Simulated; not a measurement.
# Y: geometry relaxation

Y (P4/mmm, 1 atom in the cell), computed with DFT PBE, scalar-relativistic, plane waves, PAW, no spin polarisation.

The structure was made by a generator, so it may or may not be a known phase.

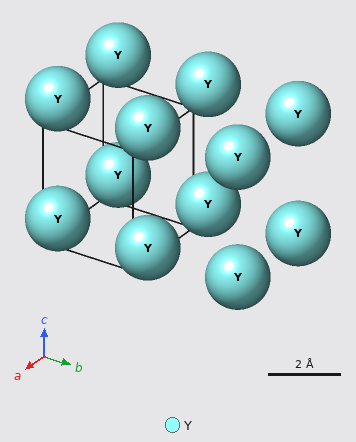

*The structure as given in the input (spheres-only view of the cell of the calculation, repeated 2 × 3 × 2, seen at an oblique angle). An atom can appear more than once, as a periodic image.*

**Summary**

- outcome: converged
- space group (tolerance 0.01 Å): P4/mmm (123)
- electrons treated: 11
- free energy: −3847.9187 eV
- Fermi energy: 8.929 eV
- gap on the k-point mesh: none (metallic)
- pressure: 0.32 GPa
- final volume: 33.88 Å³
- largest force (length of the vector) at the end: under 0.001 eV/Å
- final cell: a = 3.310 Å, b = 3.310 Å, c = 3.093 Å, α = 90.00°, β = 90.00°, γ = 90.00°
- hardware: 1 thread of Arm Neoverse V2, 128 GiB of memory available, shared host
- wall time: 5.6 s
- peak memory: 0.27 GiB

**Input file**
```yaml
crystal:
  lattice:
    - [3.03924241, 0.0, 0.0]
    - [0.0, 3.03924241, 0.0]
    - [0.0, 0.0, 3.83909589]
  atoms:
    - { symbol: "Y", position: [0.5, 0.5, 0.5] }
basis:
  ecutwfc: 420
kpoints:
  mp_grid: { grid: [6, 6, 4] }
hamiltonian:
  xc: pbe
scf:
  occupations: { method: gaussian, width: 0.1 }
  lower_state_search: "off"
output:
  forces: true
  stress: true
  eigenvalues: true
relax:
  adjacent_minimum: "off"
  f_tol: 0.04
  max_steps: 70
  cell: { stress_tol: 0.4 }
```

Command:
```bash
dft run input.yaml --threads 1 --pin off --max-ram 2560MiB --backend cpu --events-out ev --progress --plain --runs-dir out
```

**What the program printed**
```
Engine: dft, aarch64-unknown-linux-gnu
Pseudopotentials: kind: paw
Pseudopotential: Y, paw, valence charge 11, recommended cutoff 420 eV (normal), Y.paw
Functional definition: PBE
  parameter kappa = 0.804
  parameter beta = 0.06672455060314922
  exchange = pbe_x(kappa = kappa, mu = beta*pi^2/3)
  correlation = pbe_c(beta = beta)
Crystal: 1 atoms, lattice volume = 35.462 Å³
Basis set: ecut = 420 eV, 701 PW (Γ), exchange–correlation on 48×48×54 points (8 copies of the dense FFT grid, shifted against one another)
Bands: 10, of which v1, the nominal top of the filled ones, is band 6 counted from 1 (5 counted from 0)
Symmetry: 16 space group operations
Space group: P4/mmm (ITA 123), of the structure as read, at distance tolerance 3.3e-5 Å
k-points: 30 of 144
Non-local potential: Y, projectors of the file, l = 0: 3, l = 1: 2, l = 2: 2, l = 3: 1
PAW form: soft (Blöchl's): semilocal exchange-correlation on the pseudo side does not see the compensation charge
PAW one-centre angular grid: Y, 590 points (default); XC on 64 Gauss nodes
Initial density: superposition of atomic densities (neutral atoms: chi_scale 0, normalization atom), corrected by the library's trained network
Initial wavefunctions: pseudopotential atomic-orbital guess
Functional: x = pbe(κ = 0.804, μ = 0.2195149727645171), c = pbe(β = 0.06672455060314922)
SCF iter   1: F=—  HF=-3847.722153 eV  |F-HF|=—  |Δ(HF+E_count)|=         —  Δρ=4.84e-3  dr2=4.75e-3  ethr=1.77e-3  ⟨swp⟩=5.2  Hψ=1732  notcnv=0
preconditioner: auto → none  [metal: Δε(μ)=0.048 eV  Ē_g=4.015 eV  σ=0.100 eV  W_gap=0.26  n_scr=6 (ndim 8)  ℏωp=10.8 eV  f_vac=0.000  D(μ)=2.42/eV (n_scr^D=28)  sad-step TF]
SCF iter   2: F=—  HF=-3847.722592 eV  |F-HF|=—  |Δ(HF+E_count)|=   4.39e-4  Δρ=2.94e-3  dr2=1.91e-3  ethr=4.32e-5  ⟨swp⟩=1.3  Hψ=563  notcnv=0
SCF iter   3: F=—  HF=-3847.723028 eV  |F-HF|=—  |Δ(HF+E_count)|=   4.36e-4  Δρ=4.38e-4  dr2=7.23e-5  ethr=1.74e-5  ⟨swp⟩=1.6  Hψ=331  notcnv=0
SCF iter   4: F=—  HF=-3847.723007 eV  |F-HF|=—  |Δ(HF+E_count)|=   2.13e-5  Δρ=1.44e-4  dr2=4.58e-6  ethr=6.57e-7  ⟨swp⟩=2.4  Hψ=449  notcnv=0
SCF iter   5: F=—  HF=-3847.723008 eV  |F-HF|=—  |Δ(HF+E_count)|=   1.39e-6  Δρ=3.91e-5  dr2=2.78e-7  ethr=4.16e-8  ⟨swp⟩=2.0  Hψ=344  notcnv=0
SCF iter   6: F=-3847.723008 eV  HF=-3847.723008 eV  |F-HF|=4.66e-8  |Δ(HF+E_count)|=   8.11e-8  Δρ=1.03e-5  dr2=6.53e-8  ethr=9.09e-10  ⟨swp⟩=5.2  Hψ=1299  notcnv=0
SCF 1 converged in 6 iterations: F = -3847.723008 eV  dr2 = 6.53e-8
  greatest PAW one-centre occupation: 0.993 electrons in one spin orbital (limit 2), on the Y atom at site 0 (counted from 0), in its partial waves of l = 0
relax step   1: F+E_penalty+E_count = -3847.72300812 eV  Δ(F+E_penalty+E_count) = +0.000e0 eV  max|allowed force component| = 0.000e0 eV/Å  Δτ_max = 0.0000 Å  P = +1.577 GPa  Ω = 35.462 Å³  (6 SCF iters, dr2 threshold 1.00e-7 eV, accepted)
Crystal: 1 atoms, lattice volume = 35.681 Å³
Basis set: ecut = 420 eV, 685 PW (Γ), exchange–correlation on 48×48×54 points (8 copies of the dense FFT grid, shifted against one another)
Initial density: handed on by an earlier stage of this run
Initial wavefunctions: those handed on with the density
iter 1 solved again at ethr=2.20e-4 eV; its pass at ethr=3.10e-3 eV (dr2=2.42e-2 eV) is discarded
SCF iter   1: F=—  HF=-3847.851862 eV  |F-HF|=—  |Δ(HF+E_count)|=         —  Δρ=5.67e-3  dr2=2.46e-2  ethr=2.20e-4  ⟨swp⟩=1.0  Hψ=2403  notcnv=0
preconditioner: auto → none  [insulator: Δε(μ)=0.147 eV  Ē_g=3.931 eV  σ=0.100 eV  W_gap=0.70  n_scr=6 (ndim 8)  ℏωp=10.8 eV  f_vac=0.000  D(μ)=1.19/eV (n_scr^D=6)  ε∞_Penn≈8.5]
SCF iter   2: F=—  HF=-3847.844472 eV  |F-HF|=—  |Δ(HF+E_count)|=   7.39e-3  Δρ=1.31e-3  dr2=3.96e-4  ethr=2.20e-4  ⟨swp⟩=1.7  Hψ=340  notcnv=0
SCF iter   3: F=—  HF=-3847.844570 eV  |F-HF|=—  |Δ(HF+E_count)|=   9.82e-5  Δρ=5.79e-4  dr2=6.01e-5  ethr=3.60e-6  ⟨swp⟩=2.5  Hψ=444  notcnv=0
SCF iter   4: F=—  HF=-3847.844603 eV  |F-HF|=—  |Δ(HF+E_count)|=   3.25e-5  Δρ=1.02e-4  dr2=3.51e-6  ethr=5.47e-7  ⟨swp⟩=2.1  Hψ=388  notcnv=0
SCF iter   5: F=-3847.844603 eV  HF=-3847.844603 eV  |F-HF|=1.93e-8  |Δ(HF+E_count)|=   7.35e-7  Δρ=2.03e-5  dr2=9.30e-8  ethr=9.09e-10  ⟨swp⟩=3.2  Hψ=1205  notcnv=0
the search or the solves at the SCF's close seem to have found levels that the self-consistency loop had missed (the run counts 1). By its estimate they hold under 1e-12 electrons; where the run keeps them, the occupations were computed again with them
SCF 2 converged in 5 iterations: F = -3847.844603 eV  dr2 = 9.30e-8
relax step   2: F+E_penalty+E_count = -3847.84460342 eV  Δ(F+E_penalty+E_count) = -1.216e-1 eV  max|allowed force component| = 0.000e0 eV/Å  Δτ_max = 0.0000 Å  P = -0.338 GPa  Ω = 35.681 Å³  energy of the carried Pulay correction = +5.209e-7 eV  (5 SCF iters, dr2 threshold 1.00e-7 eV, accepted)
Crystal: 1 atoms, lattice volume = 34.517 Å³
Basis set: ecut = 420 eV, 675 PW (Γ), exchange–correlation on 48×48×54 points (8 copies of the dense FFT grid, shifted against one another)
iter 1 solved again at ethr=1.32e-4 eV; its pass at ethr=3.10e-3 eV (dr2=1.45e-2 eV) is discarded
SCF iter   1: F=—  HF=-3847.894414 eV  |F-HF|=—  |Δ(HF+E_count)|=         —  Δρ=4.67e-3  dr2=1.49e-2  ethr=1.32e-4  ⟨swp⟩=1.0  Hψ=2364  notcnv=0
preconditioner: auto → none  [insulator: Δε(μ)=0.137 eV  Ē_g=3.984 eV  σ=0.100 eV  W_gap=0.60  n_scr=6 (ndim 8)  ℏωp=10.9 eV  f_vac=0.000  D(μ)=1.44/eV (n_scr^D=14)  ε∞_Penn≈8.6]
SCF iter   2: F=—  HF=-3847.890373 eV  |F-HF|=—  |Δ(HF+E_count)|=   4.04e-3  Δρ=1.08e-3  dr2=1.70e-4  ethr=1.32e-4  ⟨swp⟩=1.4  Hψ=328  notcnv=0
SCF iter   3: F=—  HF=-3847.890418 eV  |F-HF|=—  |Δ(HF+E_count)|=   4.55e-5  Δρ=4.92e-4  dr2=2.90e-5  ethr=1.54e-6  ⟨swp⟩=2.6  Hψ=449  notcnv=0
SCF iter   4: F=—  HF=-3847.890431 eV  |F-HF|=—  |Δ(HF+E_count)|=   1.24e-5  Δρ=5.75e-5  dr2=9.19e-7  ethr=2.64e-7  ⟨swp⟩=2.5  Hψ=438  notcnv=0
SCF iter   5: F=-3847.890431 eV  HF=-3847.890431 eV  |F-HF|=2.97e-8  |Δ(HF+E_count)|=   1.97e-7  Δρ=1.67e-5  dr2=5.87e-8  ethr=9.09e-10  ⟨swp⟩=5.5  Hψ=1428  notcnv=0
SCF 3 converged in 5 iterations: F = -3847.890431 eV  dr2 = 5.87e-8
relax step   3: F+E_penalty+E_count = -3847.89043074 eV  Δ(F+E_penalty+E_count) = -4.583e-2 eV  max|allowed force component| = 0.000e0 eV/Å  Δτ_max = 0.0000 Å  P = -0.117 GPa  Ω = 34.517 Å³  energy of the carried Pulay correction = +2.580e-5 eV  (5 SCF iters, dr2 threshold 1.00e-7 eV, accepted)
Crystal: 1 atoms, lattice volume = 33.828 Å³
iter 1 solved again at ethr=1.37e-4 eV; its pass at ethr=3.10e-3 eV (dr2=1.50e-2 eV) is discarded
SCF iter   1: F=—  HF=-3847.902218 eV  |F-HF|=—  |Δ(HF+E_count)|=         —  Δρ=4.73e-3  dr2=1.53e-2  ethr=1.37e-4  ⟨swp⟩=1.0  Hψ=2252  notcnv=0
preconditioner: auto → none  [metal: Δε(μ)=0.069 eV  Ē_g=4.035 eV  σ=0.100 eV  W_gap=0.36  n_scr=6 (ndim 8)  ℏωp=11.1 eV  f_vac=0.000  D(μ)=1.63/eV (n_scr^D=18)]
SCF iter   2: F=—  HF=-3847.898409 eV  |F-HF|=—  |Δ(HF+E_count)|=   3.81e-3  Δρ=1.05e-3  dr2=2.01e-4  ethr=1.37e-4  ⟨swp⟩=1.8  Hψ=362  notcnv=0
SCF iter   3: F=—  HF=-3847.898381 eV  |F-HF|=—  |Δ(HF+E_count)|=   2.84e-5  Δρ=4.50e-4  dr2=2.78e-5  ethr=1.82e-6  ⟨swp⟩=2.4  Hψ=460  notcnv=0
SCF iter   4: F=—  HF=-3847.898387 eV  |F-HF|=—  |Δ(HF+E_count)|=   6.29e-6  Δρ=7.40e-5  dr2=9.86e-7  ethr=2.53e-7  ⟨swp⟩=2.0  Hψ=348  notcnv=0
SCF iter   5: F=-3847.898388 eV  HF=-3847.898388 eV  |F-HF|=2.66e-8  |Δ(HF+E_count)|=   3.39e-7  Δρ=1.35e-5  dr2=3.51e-8  ethr=9.09e-10  ⟨swp⟩=5.7  Hψ=1455  notcnv=0
the search or the solves at the SCF's close seem to have found levels that the self-consistency loop had missed (the run counts 1). By its estimate they hold under 1e-12 electrons; where the run keeps them, the occupations were computed again with them
SCF 4 converged in 5 iterations: F = -3847.898388 eV  dr2 = 3.51e-8
relax step   4: F+E_penalty+E_count = -3847.89838764 eV  Δ(F+E_penalty+E_count) = -7.957e-3 eV  max|allowed force component| = 0.000e0 eV/Å  Δτ_max = 0.0000 Å  P = +0.437 GPa  Ω = 33.828 Å³  energy of the carried Pulay correction = +4.111e-5 eV  (5 SCF iters, dr2 threshold 1.00e-7 eV, accepted)
Crystal: 1 atoms, lattice volume = 33.805 Å³
Basis set: ecut = 420 eV, 659 PW (Γ), exchange–correlation on 48×48×54 points (8 copies of the dense FFT grid, shifted against one another)
iter 1 solved again at ethr=1.45e-4 eV; its pass at ethr=3.10e-3 eV (dr2=1.60e-2 eV) is discarded
SCF iter   1: F=—  HF=-3847.910952 eV  |F-HF|=—  |Δ(HF+E_count)|=         —  Δρ=5.01e-3  dr2=1.60e-2  ethr=1.45e-4  ⟨swp⟩=1.0  Hψ=2310  notcnv=0
preconditioner: auto → none  [metal: Δε(μ)=0.085 eV  Ē_g=4.023 eV  σ=0.100 eV  W_gap=0.44  n_scr=6 (ndim 8)  ℏωp=11.1 eV  f_vac=0.000  D(μ)=2.31/eV (n_scr^D=26)]
SCF iter   2: F=—  HF=-3847.906444 eV  |F-HF|=—  |Δ(HF+E_count)|=   4.51e-3  Δρ=1.25e-3  dr2=2.77e-4  ethr=1.45e-4  ⟨swp⟩=1.5  Hψ=356  notcnv=0
SCF iter   3: F=—  HF=-3847.906447 eV  |F-HF|=—  |Δ(HF+E_count)|=   2.86e-6  Δρ=4.92e-4  dr2=2.55e-5  ethr=2.52e-6  ⟨swp⟩=2.0  Hψ=409  notcnv=0
SCF iter   4: F=—  HF=-3847.906454 eV  |F-HF|=—  |Δ(HF+E_count)|=   7.26e-6  Δρ=5.57e-5  dr2=1.06e-6  ethr=2.31e-7  ⟨swp⟩=2.8  Hψ=472  notcnv=0
SCF iter   5: F=-3847.906454 eV  HF=-3847.906454 eV  |F-HF|=3.50e-8  |Δ(HF+E_count)|=   1.67e-8  Δρ=1.67e-5  dr2=6.06e-8  ethr=9.09e-10  ⟨swp⟩=5.7  Hψ=1424  notcnv=0
SCF 5 converged in 5 iterations: F = -3847.906454 eV  dr2 = 6.06e-8
relax step   5: F+E_penalty+E_count = -3847.90645440 eV  Δ(F+E_penalty+E_count) = -8.067e-3 eV  max|allowed force component| = 0.000e0 eV/Å  Δτ_max = 0.0000 Å  P = +0.421 GPa  Ω = 33.805 Å³  energy of the carried Pulay correction = +4.356e-5 eV  (5 SCF iters, dr2 threshold 1.00e-7 eV, accepted)
Crystal: 1 atoms, lattice volume = 33.877 Å³
Basis set: ecut = 420 eV, 691 PW (Γ), exchange–correlation on 48×48×54 points (8 copies of the dense FFT grid, shifted against one another)
iter 1 solved again at ethr=7.51e-4 eV; its pass at ethr=3.10e-3 eV (dr2=8.26e-2 eV) is discarded
SCF iter   1: F=—  HF=-3847.946188 eV  |F-HF|=—  |Δ(HF+E_count)|=         —  Δρ=1.20e-2  dr2=8.33e-2  ethr=7.51e-4  ⟨swp⟩=1.0  Hψ=2446  notcnv=0
preconditioner: auto → none  [metal: Δε(μ)=0.059 eV  Ē_g=4.046 eV  σ=0.100 eV  W_gap=0.31  n_scr=6 (ndim 8)  ℏωp=11.1 eV  f_vac=0.000  D(μ)=1.77/eV (n_scr^D=18)]
SCF iter   2: F=—  HF=-3847.919378 eV  |F-HF|=—  |Δ(HF+E_count)|=   2.68e-2  Δρ=3.29e-3  dr2=4.24e-3  ethr=7.51e-4  ⟨swp⟩=2.4  Hψ=441  notcnv=0
SCF iter   3: F=—  HF=-3847.918714 eV  |F-HF|=—  |Δ(HF+E_count)|=   6.64e-4  Δρ=8.41e-4  dr2=9.52e-5  ethr=3.85e-5  ⟨swp⟩=2.2  Hψ=463  notcnv=0
SCF iter   4: F=—  HF=-3847.918716 eV  |F-HF|=—  |Δ(HF+E_count)|=   2.21e-6  Δρ=2.29e-4  dr2=1.83e-5  ethr=8.65e-7  ⟨swp⟩=2.5  Hψ=472  notcnv=0
SCF iter   5: F=—  HF=-3847.918715 eV  |F-HF|=—  |Δ(HF+E_count)|=   1.50e-6  Δρ=4.45e-5  dr2=6.90e-7  ethr=1.67e-7  ⟨swp⟩=1.5  Hψ=336  notcnv=0
SCF iter   6: F=—  HF=-3847.918715 eV  |F-HF|=—  |Δ(HF+E_count)|=   1.60e-8  Δρ=1.81e-5  dr2=1.37e-7  ethr=9.09e-10  ⟨swp⟩=5.6  Hψ=1452  notcnv=0
SCF iter   7: F=-3847.918715 eV  HF=-3847.918715 eV  |F-HF|=4.53e-9  |Δ(HF+E_count)|=   3.64e-8  Δρ=4.60e-6  dr2=8.14e-9  ethr=9.09e-10  ⟨swp⟩=4.0  Hψ=816  notcnv=0
SCF 6 converged in 7 iterations: F = -3847.918715 eV  dr2 = 8.14e-9
relax step   6: F+E_penalty+E_count = -3847.91871466 eV  Δ(F+E_penalty+E_count) = -1.226e-2 eV  max|allowed force component| = 0.000e0 eV/Å  Δτ_max = 0.0000 Å  P = +0.323 GPa  Ω = 33.877 Å³  energy of the carried Pulay correction = +4.664e-5 eV  (7 SCF iters, dr2 threshold 1.00e-7 eV, accepted)
Basis set: ecut = 420 eV, 691 PW (Γ), exchange–correlation on 48×48×48 points (8 copies of the dense FFT grid, shifted against one another)
Initial wavefunctions: pseudopotential atomic-orbital guess (no wavefunctions were taken with the density)
iter 1 solved again at ethr=6.73e-8 eV; its pass at ethr=3.10e-3 eV (dr2=7.40e-6 eV) is discarded
SCF iter   1: F=—  HF=-3847.918730 eV  |F-HF|=—  |Δ(HF+E_count)|=         —  Δρ=4.48e-5  dr2=5.27e-8  ethr=6.73e-8  ⟨swp⟩=3.1  Hψ=2667  notcnv=0
preconditioner: auto → none  [metal: Δε(μ)=0.046 eV  Ē_g=4.037 eV  σ=0.100 eV  W_gap=0.25  n_scr=6 (ndim 8)  ℏωp=11.1 eV  f_vac=0.000  D(μ)=2.35/eV (n_scr^D=26)]
SCF iter   2: F=—  HF=-3847.918733 eV  |F-HF|=—  |Δ(HF+E_count)|=   2.68e-6  Δρ=2.20e-5  dr2=1.01e-8  ethr=4.79e-10  ⟨swp⟩=2.7  Hψ=475  notcnv=0
SCF iter   3: F=-3847.918733 eV  HF=-3847.918733 eV  |F-HF|=7.39e-9  |Δ(HF+E_count)|=   3.42e-7  Δρ=3.15e-6  dr2=2.44e-10  ethr=5.82e-12  ⟨swp⟩=3.2  Hψ=1276  notcnv=0
SCF 7 converged in 3 iterations: F = -3847.918733 eV  dr2 = 2.44e-10
relax step   7: F+E_penalty+E_count = -3847.91873340 eV  Δ(F+E_penalty+E_count) = -1.874e-5 eV  max|allowed force component| = 0.000e0 eV/Å  Δτ_max = 0.0000 Å  P = +0.324 GPa  Ω = 33.877 Å³  stress off target by 3.89e-1 GPa  SCF on the basis re-selected at this cell (its energy is not comparable with the rows above)  (3 SCF iters)
```

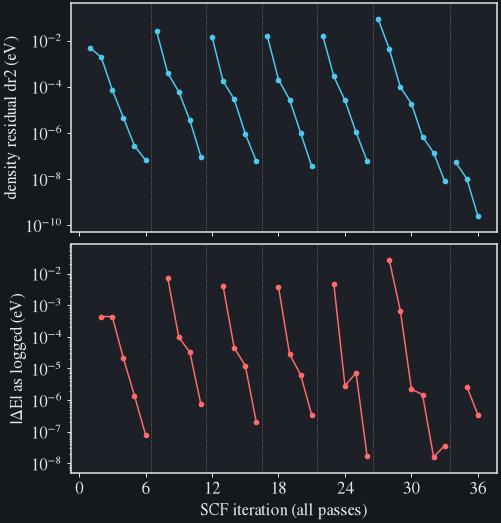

*Convergence of the self-consistent field: density residual dr2 and size of the energy change against the SCF iteration. The dotted lines part the SCF passes of the relaxation: geometry steps, rejected trials and re-solves on a re-selected basis.*

The 7 passes take 3 to 7 iterations each, 36 in all.

```
basis re-selected at this cell: Δ(F+E_penalty+E_count) = -1.874e-5 eV, ΔP = +0.001 GPa vs the last step (what re-selecting the basis moved, of the pressure what is left beyond the Pulay correction that the steps carried, after the strain that the cell walked since its last selection, with what the two solves' SCF thresholds leave and, on support functions, any second-order correction that the steps lacked; it is no measure of the basis error at this ecutwfc). The dense FFT grid was sized anew with the basis: this SCF ran on 24×24×24 points, the steps before it on 24×24×27, so part of this shift can come from that change (see relax.cell in the input reference). This SCF's stress stands 3.89e-1 GPa from its target on what of the cell is left free (relax.cell.stress_tol is 4.00e-1 GPa) and its largest allowed force component is 0.00e0 eV/Å (relax.f_tol is 4.00e-2 eV/Å): within both
SCF converged after 3 iterations
Free energy (F): -3847.918733 eV
Harris-Foulkes:  -3847.918733 eV  (|F-HF|=7.39e-9)
Internal energy: -3847.906979 eV  (E = F + TS)
E sigma→0 (E₀):  -3847.912856 eV
Entropy (-TS):   -0.011754 eV (-11.754 meV/atom)
Fermi energy:    8.928863 eV
--- Per-component energies (eV) ---
  E_band       = -127.664028
  E_kinetic    = 305.551880
  E_local      = -654.090912  (includes V_loc(G=0)·N_el)
  E_nonlocal   = 50.694374
  E_hartree    = 211.085644
  E_xc         = -172.904749
  E_vxc        = -198.542164  (∫ρ·V_xc dr)
  E_paw        = -2825.517754  (= ΣΔE_a)
  E_vpaw       = -53.448568  (= ΣTr[D̂ρ^β])
  E_aug_tail   = 0.000003  (compensation charges beyond the density's cutoff)
  E_ewald      = -762.725465
  E_smearing   = -0.011754  (= −TS)
  E_closure    = 0.000000  (closes the sum)
  Σ components = -3847.918733   (vs F -3847.918733, Δ=0.00e0)
--- Forces (eV/Å), atoms counted from 1 ---
  atom   1  Y     -0.00000000    -0.00000000     0.00000000
  max |Σ_I F_I| component: 6.31e-29 eV/Å
--- Stress (GPa, compression-positive) ---
        0.291058      -0.000000       0.000000
       -0.000000       0.291058       0.000000
        0.000000       0.000000       0.389142
  P = ⅓ Tr σ = 0.3238 GPa (3.238 kbar)
--- Band table (eV; the first three rows and the last of 30) ---
  k-point 0: bands = ["-33.9395", "-13.6654", "-13.6654", "-13.3477", "4.5311", "8.3324", "8.3438", "13.9535", "14.5591", "14.5591"]
  k-point 1: bands = ["-33.8794", "-13.9122", "-13.6116", "-13.6116", "5.7227", "8.7736", "9.5670", "12.5557", "12.5557", "14.1447"]
  k-point 2: bands = ["-33.8182", "-14.4306", "-13.5570", "-13.5570", "7.5662", "9.3118", "9.3793", "11.3346", "11.3346", "14.3492"]
  k-point 29: bands = ["-33.7088", "-14.2559", "-14.0642", "-14.0642", "8.2029", "8.2029", "8.7496", "14.6012", "15.6773", "16.4508"]
--- Relaxed structure (6 steps of the walk, 6 accepted, 1 SCFs on fresh bases) ---
  F+E_penalty+E_count = -3847.91873340 eV   max|allowed force component| = 0.000e0 eV/Å   (the final SCF, on the basis selected at the relaxed cell)
  cell:  # Å, volume = 33.8774 Å³
    - [3.3096463869981996, -1.42530978387731e-33, 0.0]
    - [-1.42530978387731e-33, 3.3096463869981996, 0.0]
    - [0.0, 0.0, 3.092766606611012]
  atoms:
    - { symbol: Y, position: [0.5000000000000001, 0.5000000000000001, 0.5] }
```

**Trajectory as extended XYZ (Å, eV, eV/Å), 7 frames, from step=1 to step=7**
```
1
Lattice="3.0392 0.0000 0.0000 0.0000 3.0392 0.0000 0.0000 0.0000 3.8391" Properties=species:S:1:pos:R:3:forces:R:3 step=1 energy=-3847.72301 pressure_GPa=1.58
Y     1.5196    1.5196    1.9195    0.0000   0.0000   0.0000
1
Lattice="3.1258 0.0000 0.0000 0.0000 3.1258 0.0000 0.0000 0.0000 3.6519" Properties=species:S:1:pos:R:3:forces:R:3 step=2 energy=-3847.84460 pressure_GPa=-0.34
Y     1.5629    1.5629    1.8260    0.0000   0.0000   0.0000
1
Lattice="3.1553 0.0000 0.0000 0.0000 3.1553 0.0000 0.0000 0.0000 3.4670" Properties=species:S:1:pos:R:3:forces:R:3 step=3 energy=-3847.89043 pressure_GPa=-0.12
Y     1.5776    1.5776    1.7335    0.0000   0.0000   0.0000
1
Lattice="3.1700 0.0000 0.0000 0.0000 3.1700 0.0000 0.0000 0.0000 3.3664" Properties=species:S:1:pos:R:3:forces:R:3 step=4 energy=-3847.89839 pressure_GPa=0.44
Y     1.5850    1.5850    1.6832    0.0000   0.0000   0.0000
1
Lattice="3.2104 0.0000 0.0000 0.0000 3.2104 0.0000 0.0000 0.0000 3.2799" Properties=species:S:1:pos:R:3:forces:R:3 step=5 energy=-3847.90645 pressure_GPa=0.42
Y     1.6052    1.6052    1.6400    0.0000   0.0000   0.0000
1
Lattice="3.3096 0.0000 0.0000 0.0000 3.3096 0.0000 0.0000 0.0000 3.0928" Properties=species:S:1:pos:R:3:forces:R:3 step=6 energy=-3847.91871 pressure_GPa=0.32
Y     1.6548    1.6548    1.5464    0.0000   0.0000   0.0000
1
Lattice="3.3096 0.0000 0.0000 0.0000 3.3096 0.0000 0.0000 0.0000 3.0928" Properties=species:S:1:pos:R:3:forces:R:3 step=7 energy=-3847.91873 pressure_GPa=0.32
Y     1.6548    1.6548    1.5464    0.0000   0.0000   0.0000
```
